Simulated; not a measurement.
**Run report: MoS₂, single-point calculation**

System: MoS₂ (P-3m1, 3 atoms in the cell).
Method: DFT, PBE, plane waves, PAW.

The structure was built on a prototype by a generator; it need not be a known phase.

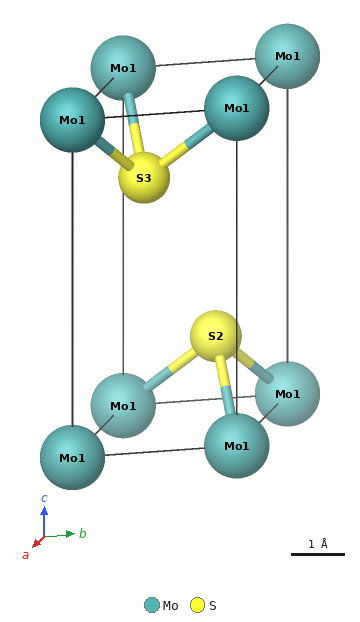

Fig. 1: The structure (ball-and-stick view of the cell of the calculation, seen slightly off an axis; atoms are numbered from 1 in the order of the input). An atom can appear more than once, as a periodic image.

### Input file
```yaml
crystal:
  lattice:
    - [3.193411232995, 0.0, 0.0]
    - [-1.596705616498, 2.765575252504, 0.0]
    - [0.0, 0.0, 6.7716536175]
  atoms:
    - { symbol: Mo, position: [0.0, 0.0, 0.0], spin: 2.0 }
    - { symbol: S, position: [0.3333333333333, 0.6666666666667, 0.2338421089] }
    - { symbol: S, position: [0.6666666666667, 0.3333333333333, 0.7661578911] }
basis:
  ecutwfc: 420
  ecutrho_ratio: 0
kpoints:
  mp_grid: { grid: [12, 12, 6] }
hamiltonian:
  xc: pbe
scf:
  occupations: { method: gaussian, width: 0.05 }
  max_iter: 80
output:
  forces: true
  stress: true
magnetization:
  spin_polarized: true
```

Launched with:
```bash
dft run input.yaml --threads 2 --pin off --max-ram 2662MiB --backend cpu --events-out ev --progress --plain --runs-dir out
```

### What the program printed
```
Error: invalid value for `basis.ecutrho_ratio`: must be in [1, 1024]; got 0
```

### What the run reported

| quantity | value |
| --- | --- |
| outcome | refused by the program |
| space group (tolerance 0.01 Å) | P-3m1 (164) |
| hardware | 2 threads of Arm Neoverse V1, 24 GiB of memory available, shared host |

### Diagnosis

This input holds a deliberate fault: a density cutoff under the waves' (`basis.ecutrho_ratio`). The density grid cannot represent the products of the waves. The program refused the input: “invalid value for `basis.ecutrho_ratio`: must be in [1, 1024]; got 0”

Run time: the run behind this (3 atoms in its input) lasted 0.04 s of wall time on 2 threads of Arm Neoverse V1. The machine was shared with other jobs. The program was a development build.
